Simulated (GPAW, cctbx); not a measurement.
# How far are the atoms of ZnSnSb2 from free atoms?

Aim: compute the bonding part of the density of ZnSnSb2, find which reflections carry it, and see how it biases an ordinary refinement.

The structure was built from the chalcopyrite structure type, with a starting volume within about 10 % of a database entry's, and then relaxed; it need not be the stable form. All numbers below are calculated.

### 1. Relax the structure

The density hangs on the geometry, so cell and atoms are relaxed first, with the symmetry held. The cutoff is set higher than for the density because stress converges slowly with plane waves.

Settings: GPAW 26.7.0, PBE, 570 eV, 4×4×4 k-points, Fermi–Dirac width 0.1 eV, BFGS to 0.03 eV/Å.

```text
cell
1.0
     6.104820546    0.000000000    0.000000000
     0.000000000    6.104820546    0.000000000
    -3.052410273   -3.052410273    6.013248238
Sb Zn Sn
4 2 2
Direct
0.625000000 0.130000000 0.750000000
0.125000000 0.620000000 0.750000000
0.380000000 0.375000000 0.250000000
0.870000000 0.875000000 0.250000000
0.000000000 0.000000000 0.000000000
0.250000000 0.750000000 0.500000000
0.500000000 0.500000000 0.000000000
0.750000000 0.250000000 0.500000000
```

```console
$ OMP_NUM_THREADS=1 mpirun -n 4 gpaw python run.py > gpaw.log
```

```text
BFGS:    0      -26.850363        2.297689
BFGS:    1      -27.274841        1.874519
BFGS:    2      -28.379580        0.902625
BFGS:    3      -28.491248        0.697412
...
BFGS:   13      -28.680155        0.068468
BFGS:   14      -28.681088        0.051273
BFGS:   15      -28.681932        0.020582
cell  6.3691 6.3691 7.8261  114.01 114.01 90.00
volume 259.634 A^3, largest force 0.001 eV/A, largest stress 0.10 GPa
```

The cell moved far, while the k-mesh and basis were chosen for the start, so the final shape may be somewhat biased.

After 15 steps the volume has changed by +15.9 % and the energy by -1.832 eV; the largest stress left is 0.10 GPa. It took 18 min on 4 cores of Arm Neoverse V2 (shared host), peak memory 2.1 GiB.

Relaxed structure: I-42d (no. 122), a = 6.3691 Å, b = 6.3691 Å, c = 12.8007 Å, α = 90.00°, β = 90.00°, γ = 90.00°.

```csv
atom,mult.,x,y,z
Sb1,8,0.7762,1/4,1/8
Sn1,4,1/2,0,1/4
Zn1,4,0,1/2,1/4
```

### 2. Density and charge transfer

X-rays see the whole electron density, so the PAW density is rebuilt with its core regions. Subtracting spherical free atoms from the same code cancels the cores and leaves the deformation density Δρ, the part due to bonding.

Settings: PBE, 450 eV, 4×4×4 k-points, Fermi–Dirac width 0.1 eV; primitive cell of 8 atoms.

```console
$ OMP_NUM_THREADS=1 mpirun -n 4 gpaw python run.py > gpaw.log
```

```text
|iter:   1|       0s |  -28.483684 | +0.69 |       |
|iter:   2|       4s |  -28.607989 | -0.63 | -1.47 |
|iter:   3|       8s |  -28.436584 | -1.04 | -1.50 |
...
|iter:  13|      45s |  -28.399812c| -6.58 | -5.96c|
|iter:  14|      48s |  -28.399812c| -7.02 | -6.21c|
|iter:  15|      51s |  -28.399812c| -7.59c| -6.61c|
```

```text
gpts.py:43: UserWarning: Initial realspace grid (32,32,40) inconsistent with symmetries.
gpts.py:43: UserWarning: Initial realspace grid (32,32,40) inconsistent with symmetries.
gpts.py:43: UserWarning: Initial realspace grid (32,32,40) inconsistent with symmetries.
gpts.py:43: UserWarning: Initial realspace grid (32,32,40) inconsistent with symmetries.
gpts.py:70: UserWarning: Using symmetrized grid: (40,40,40).
gpts.py:70: UserWarning: Using symmetrized grid: (40,40,40).
gpts.py:70: UserWarning: Using symmetrized grid: (40,40,40).
gpts.py:70: UserWarning: Using symmetrized grid: (40,40,40).
grid (80, 80, 80)  electrons 364.000  moved by bonding 1.719 e
deformation density beyond 0.5 A of the nuclei: max 0.094, min -0.067 e/A^3
atom        x       y       z   Voronoi charge  moment
Sb1    0.9012  0.3750  0.2500     -0.074       0.00
Sb2    0.3488  0.8750  0.2500     -0.074       0.00
Sb3    0.1250  0.0988  0.7500     -0.074       0.00
Sb4    0.6250  0.6512  0.7500     -0.074       0.00
Sn5    0.7500  0.2500  0.5000      0.078       0.00
Sn6    0.5000  0.5000  0.0000      0.078       0.00
Zn7    0.2500  0.7500  0.5000      0.069       0.00
Zn8    0.0000  0.0000  0.0000      0.069       0.00
mean inner potential of superposed free atoms 14.259 V
total magnetic moment 0.000 muB
```

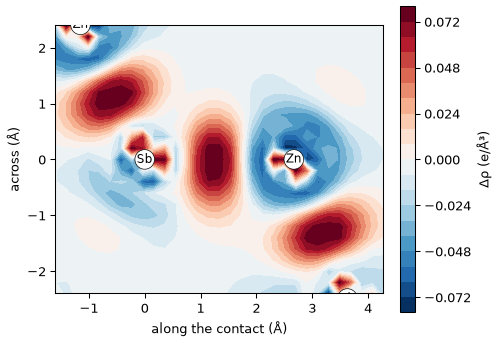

Deformation density in a plane through the shortest contact of the Sb atom at the origin; red gains electrons, blue loses them.

Sb gains most (-0.07 e) and Sn loses most (+0.08 e); Sb is the most electronegative element, but the order of the others doesn't follow electronegativity. Such charges fall far short of formal ones, since overlapping free atoms already put density on their neighbours. Along the shortest contact from the Sb atom at the map's origin, Sb–Zn at 2.67 Å, Δρ is +0.09 e/Å³ at the midpoint and highest, +0.09, 1.20 Å from Sb (points within 0.5 Å of a nucleus left out): a bond charge, the mark of covalency. At the midpoints of other shortest contacts it is +0.09 (Sb–Sn, 2.86 Å) e/Å³. Point values carry grid noise of about 0.01 e/Å³. The run needed 15 iterations, 64 s.

### 3. From the density to structure factors

The Fourier components of Δρ, added to those of the free atoms, give the static X-ray structure factors; the Mott–Bethe relation turns them into the Fourier components V of the potential that fast electrons feel.

```text
static structure factors of the conventional cell: F in electrons, V (Mott-Bethe) in volts
   h  k  l      d  |F| table  |F| free   |F| DFT   change   |V| free  |V| DFT  change %
   1  0  1  5.7023    21.515    21.476    21.486    0.010     0.481    0.478     -0.6
   1  1  2  3.6832   454.134   454.304   455.146    0.843     7.173    7.071     -1.4
   1  0  3  3.5449    78.492    78.547    78.588    0.041     1.269    1.264     -0.4
   0  0  4  3.2002    74.026    74.176    74.700    0.524     1.250    1.202     -3.8
   2  0  0  3.1846    64.575    64.724    65.294    0.570     1.103    1.052     -4.6
   2  0  2  2.8511     9.115     9.118     9.037   -0.081     0.131    0.137      4.4
   2  1  1  2.7803    92.134    92.269    92.358    0.088     1.316    1.310     -0.5
   1  0  5  2.3754    71.101    71.343    71.669    0.326     0.929    0.912     -1.7
   2  1  3  2.3690    55.199    55.288    55.342    0.055     0.723    0.720     -0.4
   2  0  4  2.2573   559.299   558.904   557.868   -1.037     7.113    7.160      0.7
   2  2  0  2.2518   550.340   549.940   548.947   -0.993     6.990    7.034      0.6
   3  0  1  2.0944   116.378   116.689   116.755    0.066     1.415    1.413     -0.2
   3  1  0  2.0141    16.177    16.177    16.146   -0.031     0.194    0.195      0.6
   1  1  6  1.9281   379.334   378.940   377.753   -1.187     4.438    4.477      0.9
```

The largest X-ray change is -1.19 e on 116, 0.3 % of |F|. For electrons V goes as (Z − F)/g², so a change of F counts against Z − F, which is small at low angle and wherever the atoms' terms cancel: |V| of 200 moves by -4.6 % (1.10 to 1.05 V) against +0.9 % in |F|. The last three rows still change by up to 1.19 e; the table stops while the angles are still low. The tabulated Hartree–Fock atoms differ from the free DFT atoms by up to 0.40 e, so the choice of reference atom matters too.

### 4. The functional ladder

The same geometry is run with other functionals, to see whether the bonding signal is larger than the spread between approximations. Free atoms are LDA for LDA and PBE otherwise. Any other changed setting is in the row's label.

```csv
run,ΔF 204 (e),ΔF 220 (e),ΔF 112 (e),q(Sb) (e),moved (e),time
PBE,-1.037,-0.993,+0.843,-0.074,1.719,64 s
LDA,-0.992,-0.949,+0.725,-0.065,1.616,58 s
revPBE,-1.052,-1.007,+0.891,-0.079,1.774,66 s
```

At the base's settings ΔF(204) spans -1.052 to -0.992 e, a spread of 6 % of the PBE value; over the three listed reflections the spread is at most 20 %, so sign and size hold across the functionals. Times are from shared hosts.

### 5. Refining ordinary atoms against data with bonding

Routine crystallography fits spherical atoms. To see the bias, intensities are simulated from tabulated atoms plus the DFT change ΔF, so that bonding alone can misfit (8340 reflections of the full sphere, merged to the counts below, to 0.5 Å, 1.5 % proportional noise plus counting noise, assumed isotropic U as listed, Δρ smeared by the mean U) and refined with cctbx over different ranges.

| range | data | R1 | GooF | U Sb1 (true 0.0041) | U Sn1 (true 0.0041) | U Zn1 (true 0.005) | largest shift (Å) | Δρ max, min (e/Å³) |
| --- | --- | --- | --- | --- | --- | --- | --- | --- |
| all data | 1090 | 0.0051 | 0.95 | 0.0041 | 0.0041 | 0.0050 | 0.0001 | 0.23, -0.29 |
| low resolution, d > 0.84 | 232 | 0.0043 | 0.98 | 0.0041 | 0.0041 | 0.0049 | 0.0000 | 0.14, -0.12 |
| high order, d < 0.75 | 763 | 0.0055 | 0.95 | 0.0041 | 0.0041 | 0.0050 | 0.0001 | 0.19, -0.22 |
| occupancies free, d > 0.7 | 394 | 0.0045 | 0.97 | 0.0041 | 0.0041 | 0.0050 | 0.0001 | 0.19, -0.15 |

With all data GooF is 0.95, so at this noise the bonding hardly shows; the top residual peak, near noise level, lies 2.35 Å from Sb and 2.37 Å from Sn. No U is off by more than 3 s.u. at low resolution. With Sb1 held at 1 and the scale free, the other occupancies refine to Sn1 0.999(0.001) and Zn1 0.999(0.002), within three s.u. of full.

### 6. Answer

Bonding moves 1.72 e in the primitive cell of ZnSnSb2 and changes the structure factors of the conventional cell in the table above by at most 1.19 e (116, 0.3 %), and among reflections above 2 % of the strongest by up to 0.9 % (200). The shortest bond, Sb–Zn, has Δρ = +0.09 e/Å³ at its midpoint, a covalent bond charge. At the base's settings ΔF(204) spans -1.052 to -0.992 e, a spread of 6 % of the PBE value; over the three listed reflections the spread is at most 20 %, so sign and size hold across the functionals. With all data GooF is 0.95, so at this noise the bonding hardly shows. Limits: static density, frozen cores, no spin–orbit coupling.

[Outputs are excerpts: Python notices, other lines and further rows are left out; steps that failed or that the build refused (PBEsol, TPSS) are not shown.]

[Logs are printed without paths, hosts, clocks, repeated set-up lines and the standing remarks that a program may print on its own settings, such as how far it seeks lower states.]
